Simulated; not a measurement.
# TeWSe (2H monolayer): band gap by G0W0 on PBEsol, part 2 of 2

Wanted: the fundamental gap of TeWSe (2H monolayer) with a many-body correction, and what it costs.

PBEsol, then G0W0 on it, plane waves, PAW. Known limits of the many-body steps: not at the basis limit; coarse mesh for a sheet; no spin-orbit coupling.

So far. Step 3 (Bands along the symmetry lines): The gap is indirect, with the least direct gap 0.17 eV higher.

### Step 4. G0W0 on the 6×6×1 mesh

Now the one-shot GW correction: screening in the RPA, then the self-energy of the levels asked for. This step takes PAW set soft_1 files.

This step: G0W0 on PBEsol, plane waves, PAW; PAW set soft_1.

Input file input.yaml:

```yaml
crystal:
  lattice:
    - [3.3435786038, 0.0, 0.0]
    - [-1.6717893019, 2.8956240105, 0.0]
    - [0.0, 0.0, 30.2]
  atoms:
    - { symbol: W, position: [0.3333333333, 0.6666666667, 0.5041386363] }
    - { symbol: Se, position: [0.6666666667, 0.3333333333, 0.5581009064] }
    - { symbol: Te, position: [0.6666666667, 0.3333333333, 0.4418990936] }
  periodic: [true, true, false]
kpoints:
  mp_grid: { grid: [6, 6, 1] }
hamiltonian:
  xc: pbesol
  pseudopotentials: { kind: paw, paw: { folder: soft_1 }, xc_functional: pbe }
scf:
  occupations: { method: fixed }
  convergence: { dr2_threshold: 1.0e-10 }
gw:
  n_empty_bands: 347
  ecut_chi: 65.0
  qp_bands: [v2, c2]
  qp_kpoints: band_edges
  screening: { model: contour_deformation }
```

Run with:

```console
$ dft run input.yaml --threads 4 --pin off --max-ram 17510MiB --backend cpu --events-out ev --progress --plain --runs-dir out
```

Numbers of over 12 decimals in the logs are rounded to 6 here.

Log:

```text
[...]
Crystal: 3 atoms, lattice volume = 292.389 Å³
Basis set: ecut = 420 eV, 5789 PW (Γ)
Bands: 28, of which v1, the nominal top of the filled ones, is band 23 counted from 1 (22 counted from 0)
Symmetry: 6 space group operations
[...]
k-points: 7 of 36 (time reversal used)
[...]
SCF iter   1: F=—  HF=-22584.748687 eV  |F-HF|=—  |Δ(HF+E_count)|=         —  Δρ=1.52e-2  dr2=2.79e0  ethr=3.10e-3  ⟨swp⟩=7.1  Hψ=966  notcnv=0  defer=20
[...]
SCF iter  14: F=-22584.263747 eV  HF=-22584.263747 eV  |F-HF|=4.00e-11  |Δ(HF+E_count)|=  3.27e-11  Δρ=9.30e-8  dr2=7.36e-11  ethr=1.00e-12  ⟨swp⟩=18.3  Hψ=1250  notcnv=0
SCF 1 converged in 14 iterations: F = -22584.263747 eV  dr2 = 7.36e-11
[...]
G₀W₀ screening: q 1/7
[... further progress lines ...]
SCF converged after 14 iterations
Free energy (F): -22584.263747 eV
[...]
Internal energy: -22584.263747 eV  (E = F + TS)
E sigma→0 (E₀):  -22584.263747 eV
Fermi energy:    -4.966687 eV
[...]
--- Band table (eV; the first three rows and the last of 7) ---
  k-point 0: bands = [... 19 lower, -7.0701, -5.6606, -5.6606, -5.3383, -1.8640 (-1.8639°), -1.8640 (-1.8639°), -0.9885, -0.9636, ... 1 higher]
  k-point 1: bands = [... 19 lower, -6.9122, -6.2129, -6.0025, -5.4347, -2.7629, -2.2616, -1.9995, -1.0225, ... 1 higher]
  k-point 2: bands = [... 19 lower, -7.3648, -6.9180, -6.1053, -5.6111, -3.1467, -2.5919, -1.6758, -0.6276, ... 1 higher]
  k-point 6: bands = [... 19 lower, -8.3837, -8.3473, -7.0844, -4.9667, -3.3253, -2.5783, -1.5012, -0.2056, ... 1 higher]
  ° read free of the cell's end (the report's vacuum.weakly_bound_levels)
--- G₀W₀: contour deformation, 7 samples at zero and on the imaginary axis and 2 off it, 36 q-points, 347 empty bands' worth ---
  eigenvalues of the whole cell's RPA ε∞ on this k-mesh (on a slab, of 1 + 4πα/V) = 1.1903, 4.6222, 4.6222; static W/v taken at q = 0 is 0.423722
  gw.qp_kpoints: band_edges: 7 of 7 stored k-points solved, in 1 pass; an edge of the gap read off the rows below is read off those points alone
    ik  band        ε_KS         Σx   Σc(E_QP)       V_xc       Z   E_QP_lin       E_QP  E_QP is
     0    22     -5.6606   -19.8478     1.0357   -18.8541  0.7299    -5.6186    -5.6186  root
     0    23     -5.3383   -17.6491     0.9468   -16.6016  0.7271    -5.4391    -5.4388  root
     0    24     -1.8640   -13.8120    -3.7094   -18.1676  0.7221    -1.2004    -1.2177  root
     0    25     -1.8640   -13.8120    -3.7094   -18.1676  0.7221    -1.2004    -1.2177  root
     1    22     -6.0025   -19.3911     1.2493   -18.1427  0.7236    -6.0016    -6.0016  root
     1    23     -5.4347   -18.2567     1.1222   -17.0513  0.7255    -5.5181    -5.5180  root
     1    24     -2.7629   -12.3492    -3.4978   -16.4113  0.7370    -2.1872    -2.1985  root
     1    25     -2.2616   -13.3223    -3.7828   -17.7891  0.7382    -1.5601    -1.5777  root
     2    22     -6.1053   -18.0773     1.3710   -16.6192  0.7141    -6.1926    -6.1923  root
     2    23     -5.6111   -18.3812     1.2804   -17.0079  0.7353    -5.7042    -5.7040  root
     2    24     -3.1467   -13.0776    -3.6317   -17.3004  0.7318    -2.5440    -2.5556  root
     2    25     -2.5919   -14.9373    -3.7940   -19.3925  0.7190    -1.9135    -1.9306  root
     3    22     -5.9105   -17.3987     1.3775   -15.8442  0.7268    -6.0885    -6.0875  root
     3    23     -5.3388   -17.4668     1.2888   -16.0220  0.7455    -5.4953    -5.4947  root
     3    24     -2.5857   -12.6847    -3.9476   -17.2107  0.7239    -1.9931    -2.0073  root
     3    25     -2.5566   -16.3541    -4.2059   -21.2911  0.7074    -1.8029    -1.8255  root
     4    22     -6.2663   -17.6099     1.7065   -15.6547  0.7348    -6.5170    -6.5150  root
     4    23     -5.4095   -18.8089     1.1269   -17.6389  0.7261    -5.4527    -5.4526  root
     4    24     -3.4745   -12.8740    -3.2840   -16.7255  0.7391    -2.8977    -2.9071  root
     4    25     -2.5530   -14.1190    -3.9516   -18.7147  0.7202    -1.8919    -1.9088  root
     5    22     -6.8323   -18.0484     2.0626   -15.7190  0.7196    -7.1023    -7.0992  root
     5    23     -5.3086   -17.8039     0.8393   -16.9144  0.7290    -5.3587    -5.3587  root
     5    24     -3.0238   -13.8216    -3.5950   -18.0150  0.7279    -2.4134    -2.4254  root
     5    25     -2.3009   -15.5883    -4.3324   -20.6266  0.7051    -1.5697    -1.5950  root
     6    22     -7.0844   -18.7675     2.1800   -16.3603  0.7073    -7.3134    -7.3117  root
     6    23     -4.9667   -17.7822     0.4450   -17.3326  0.7289    -4.9712    -4.9712  root
     6    24     -3.3253   -15.2298    -3.6684   -19.5798  0.7229    -2.6291    -2.6438  root
     6    25     -2.5783   -12.7910    -3.7058   -17.1142  0.7357    -1.9479    -1.9609  root
```

The job ended after 3.4 min (4 threads of Arm Neoverse V1, shared host; peak memory 3.1 GiB).

Numbers from this step:

```yaml
bands_summed: 370
plane_waves_in_the_screening_matrix: 339
q_points_in_the_mesh: 36
g0w0_gap_on_the_mesh: 2.064 eV
k_of_the_valence_top: 0.3333, 0.3333, 0
k_of_the_conduction_bottom: 0.1667, 0.1667, 0
starting_gap_on_the_mesh: 1.492 eV
z_at_the_valence_top: 0.7289
z_at_the_conduction_bottom: 0.7391
least_direct_g0w0_gap_on_the_computed_points: 2.327 eV
```

The gap on the mesh goes from 1.49 eV to 2.06 eV, a correction of +0.57 eV. Between the two edge states, bare exchange in place of the xc potential would open the gap by 4.30 eV, and correlation takes back 3.73 eV. The start differs from the 1.47 eV found before because this mesh misses an edge.

Limits: finite bands, cutoff and mesh; coarse mesh for a sheet; no spin-orbit coupling. v1 is the top filled band, c1 the lowest empty one. The levels before and after the correction (eV, zero at the valence-band top of each column):

|  | conduction bottom | valence top |
| --- | --- | --- |
| Kohn-Sham | 1.49 | 0.00 |
| G0W0 | 2.06 | 0.00 |

|  | level | occupation | energy (eV) |
| --- | --- | --- | --- |
| Kohn-Sham | (0.167 0.167 0) v2 | 2 | -1.300 |
| Kohn-Sham | (0.167 0.167 0) v1 | 2 | -0.443 |
| Kohn-Sham | (0.167 0.167 0) c1 | 0 | 1.492 |
| Kohn-Sham | (0.167 0.167 0) c2 | 0 | 2.414 |
| Kohn-Sham | (0.333 0.333 0) v2 | 2 | -2.118 |
| Kohn-Sham | (0.333 0.333 0) v1 | 2 | 0.000 |
| Kohn-Sham | (0.333 0.333 0) c1 | 0 | 1.641 |
| Kohn-Sham | (0.333 0.333 0) c2 | 0 | 2.388 |
| G0W0 | (0.167 0.167 0) v2 | 2 | -1.544 |
| G0W0 | (0.167 0.167 0) v1 | 2 | -0.481 |
| G0W0 | (0.167 0.167 0) c1 | 0 | 2.064 |
| G0W0 | (0.167 0.167 0) c2 | 0 | 3.062 |
| G0W0 | (0.333 0.333 0) v2 | 2 | -2.340 |
| G0W0 | (0.333 0.333 0) v1 | 2 | 0.000 |
| G0W0 | (0.333 0.333 0) c1 | 0 | 2.327 |
| G0W0 | (0.333 0.333 0) c2 | 0 | 3.010 |

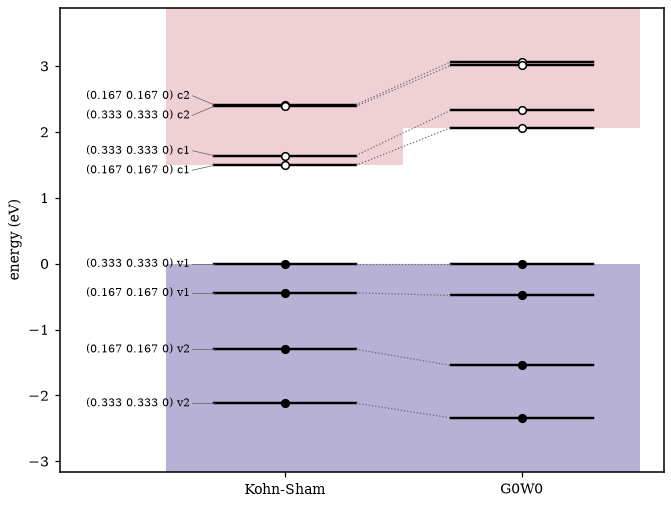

Levels before and after the correction. Shaded: valence and conduction bands. Filled marks are occupied levels, open marks empty ones.

The parts of the quasiparticle energy at the two band edges (eV; QP = start + Σx + Σc − Vxc):

| run | edge | start | Σx | Σc | Vxc | Z | QP |
| --- | --- | --- | --- | --- | --- | --- | --- |
| G0W0 | valence top | -4.97 | -17.78 | 0.45 | -17.33 | 0.73 | -4.97 |
| G0W0 | conduction bottom | -3.47 | -12.87 | -3.28 | -16.73 | 0.74 | -2.91 |

The mesh misses an edge: the PBEsol gap is 1.49 eV on it and 1.47 eV over path and its own mesh together. Taking the shift of +0.57 eV as rigid gives 2.04 eV for the zone.

### Step 5. What spin-orbit coupling does to the gap

The many-body steps leave out spin-orbit coupling, so its effect is taken from a two-component run, with twice the bands.

This step: DFT, PBEsol with spin-orbit coupling, plane waves, PAW; PAW set soft_1.

Input file input.yaml:

```yaml
crystal:
  lattice:
    - [3.3435786038, 0.0, 0.0]
    - [-1.6717893019, 2.8956240105, 0.0]
    - [0.0, 0.0, 30.2]
  atoms:
    - { symbol: W, position: [0.3333333333, 0.6666666667, 0.5041386363] }
    - { symbol: Se, position: [0.6666666667, 0.3333333333, 0.5581009064] }
    - { symbol: Te, position: [0.6666666667, 0.3333333333, 0.4418990936] }
  periodic: [true, true, false]
kpoints:
  mp_grid: { grid: [6, 6, 1] }
  band_path:
    path:
      - [0.0, 0.0, 0.0]
      - [0.5, 0.0, 0.0]
      - [0.3333333333, 0.3333333333, 0.0]
      - [0.2, 0.2, 0.0]
    npoints: 1
hamiltonian:
  xc: pbesol
  pseudopotentials: { kind: paw_fr, paw: { folder: soft_1 }, xc_functional: pbe }
scf:
  occupations: { method: fixed }
  n_extra_bands: 10
magnetization:
  noncollinear: true
  spin_orbit: true
output:
  eigenvalues: true
  forces: true
  stress: true
```

Log:

```text
[...]
non-collinear run that drives no moment, with spin-orbit: no starting moment large enough to seed its density (crystal.atoms[].spin), no starting occupations that ask for one, no magnetisation constraint and no magnetic field, so the semilocal B_xc is pinned to zero
Crystal: 3 atoms, lattice volume = 292.389 Å³
Basis set: ecut = 420 eV, 5789 PW (Γ), exchange–correlation on 48×48×432 points (8 copies of the dense FFT grid, shifted against one another)
Bands: 56, of which v1, the nominal top of the filled ones, is band 46 counted from 1 (45 counted from 0)
Symmetry: 6 space group operations + 6 with time reversal
[...]
k-points: 7 of 36 (time reversal used)
Projection manifold: j_resolved (fully-relativistic pseudo-atomic orbitals)
[...]
SCF iter   1: F=—  HF=-22611.685015 eV  |F-HF|=—  |Δ(HF+E_count)|=         —  Δρ=1.54e-2  dr2=2.69e0  dr2_m=0.00e0 (ungated)  ethr=3.10e-3  |M|=0.00e0 ∫|m|=0.00e0 μB  |m|>n=0.0e0 m-floor=0.0e0 τ_xc=0.0e0  β_m=0.30  ⟨swp⟩=8.1  Hψ=2086  notcnv=0  defer=39
[...]
spin=Noncollinear: Resta preconditioning applied to the charge; magnetization (m_x, m_y, m_z) channels mix plain (no charge-response kernel on spin).
SCF iter   2: F=—  HF=-22611.363220 eV  |F-HF|=—  |Δ(HF+E_count)|=   3.22e-1  Δρ=1.19e-2  dr2=1.01e0  dr2_m=0.00e0 (ungated)  ethr=3.10e-3  |M|=0.00e0 ∫|m|=0.00e0 μB  |m|>n=0.0e0 m-floor=0.0e0 τ_xc=0.0e0  β_m=0.30  ⟨swp⟩=5.0  Hψ=734  notcnv=0  defer=39
[...]
SCF iter  10: F=-22611.200179 eV  HF=-22611.200179 eV  |F-HF|=2.21e-8  |Δ(HF+E_count)|=   7.61e-8  Δρ=1.92e-6  dr2=1.34e-8  dr2_m=0.00e0 (ungated)  ethr=2.17e-10  |M|=0.00e0 ∫|m|=0.00e0 μB  |m|>n=0.0e0 m-floor=0.0e0 τ_xc=0.0e0  ⟨swp⟩=29.0  Hψ=3697  notcnv=0
SCF 1 converged in 10 iterations: F = -22611.200179 eV  dr2 = 1.34e-8
[...]
SCF converged after 10 iterations
Magnetization: |M| = 0.0000 μB,  M = (+0.0000, +0.0000, +0.0000) μB
Absolute magnetization: 0.0000 μB (∫|m|)
  site 0: m = (+0.0000, +0.0000, +0.0000) μB, |m| = 0.0000 μB  (R = 1.04 Å)
  site 1: m = (+0.0000, +0.0000, +0.0000) μB, |m| = 0.0000 μB  (R = 1.04 Å)
  site 2: m = (+0.0000, +0.0000, +0.0000) μB, |m| = 0.0000 μB  (R = 1.11 Å)
Free energy (F): -22611.200179 eV
[...]
Internal energy: -22611.200179 eV  (E = F + TS)
E sigma→0 (E₀):  -22611.200179 eV
Fermi energy:    -4.732120 eV
[...]
--- Forces (eV/Å), atoms counted from 1 ---
  atom   1  W      0.00000000     0.00000000     0.03197425
  atom   2  Se     0.00000000    -0.00000000     0.07205042
  atom   3  Te    -0.00000000    -0.00000000    -0.10403649
  max |Σ_I F_I| component: 1.18e-5 eV/Å
--- 2D stress c σ (N/m, compression-positive) ---
        1.711048       0.000000       0.000000
        0.000000       1.711048       0.000000
        0.000000       0.000000       0.000000
  P = ½ c Tr σ = 1.7110 N/m
--- Band table (eV; the first three rows and the last of 7) ---
  k-point 0: bands = [... 42 lower, -5.4818, -5.4818, -5.2050, -5.2050, -1.9867 (-1.9867°), -1.9867 (-1.9867°), -1.7393 (-1.7393°), -1.7393 (-1.7393°), ... 6 higher]
  k-point 1: bands = [... 42 lower, -5.9556, -5.8565, -5.4460, -5.3193, -2.7651, -2.7583, -2.3049, -2.2153, ... 6 higher]
  k-point 2: bands = [... 42 lower, -6.1367, -6.0863, -5.5691, -5.5285, -3.2341, -3.0346, -2.5917, -2.5811, ... 6 higher]
  k-point 6: bands = [... 42 lower, -7.1361, -7.0603, -5.1585, -4.7321, -3.3831, -3.3203, -2.5377, -2.5097, ... 6 higher]
  ° read free of the cell's end (the report's vacuum.weakly_bound_levels)
```

Run time: 17 s. Hardware: 4 threads; peak memory 1.5 GiB.

Numbers from this step:

* gap: 1.148 eV
* valence top at: K
* conduction bottom at: k = (0.200, 0.200, 0.000)
* least direct gap: 1.349 eV
* cell height: 30.2 Å
* thickness between outer atoms: 3.509 Å
* ionisation potential (top face): 5.073 eV
* electron affinity (top face): 3.925 eV

The gap stands −0.32 eV against PBEsol.

With spin-orbit coupling the PBEsol gap goes from 1.468 eV to 1.148 eV, a change of −0.320 eV, read at the same corners and edge points and on the mesh. Added to the G0W0 gap, 2.040 eV (2.064 eV on the mesh, less 0.024 eV for edges off it), it gives 1.720 eV.

### Step 6. What came out

* PBEsol gap: 1.47 eV, indirect
* G0W0 gap on the mesh: 2.06 eV, from k = (0.333, 0.333, 0.000) to k = (0.167, 0.167, 0.000)
* G0W0 gap over the zone (rigid shift): 2.04 eV
* with the spin-orbit change: 1.72 eV
* GW settings: 6×6×1 mesh, 347 empty bands, screening to 65 eV, PAW set soft_1 files
* known limits: not at the basis limit; coarse mesh for a sheet

In words: G0W0 changes the gap by +0.57 eV, from 1.49 eV to 2.06 eV on the mesh: the valence edge shifts by −0.004 eV and the conduction edge by +0.57 eV on the run's own scale; in a sheet such absolute shifts are far from their band limit. Z is 0.73 and 0.74 at the edges, as usual for well-defined quasiparticles. The GW step took 3.4 min, about 38 times the 5.3 s of the PBEsol step. The run is at finite bands, cutoff and mesh; with a second rung (166 bands and 36 eV gave 2.04 eV, 370 bands and 65 eV 2.06 eV), a line in one over the bands estimates the limit at 2.08 eV on this mesh. The mesh in the plane is coarse for a sheet; gap and any exciton binding can still move on denser ones.

[Paths, hosts, dates, memory and timing lines, banners, echoed tables and standing remarks are left out of the program output.]

[Logs are printed without paths, hosts, clocks, repeated set-up lines and the standing remarks that a program may print on its own settings, such as how far it seeks lower states.]

[Runs of the session that timed out or met a known fault of the program may be left out.]

[Cells called generated may have been cut or substituted from an entry of the Crystallography Open Database or the Materials Project.]

[Hosts, paths, dates, database ids (printed as entryN), source tags and the programs' standing remarks are cut or masked in the printed files.]
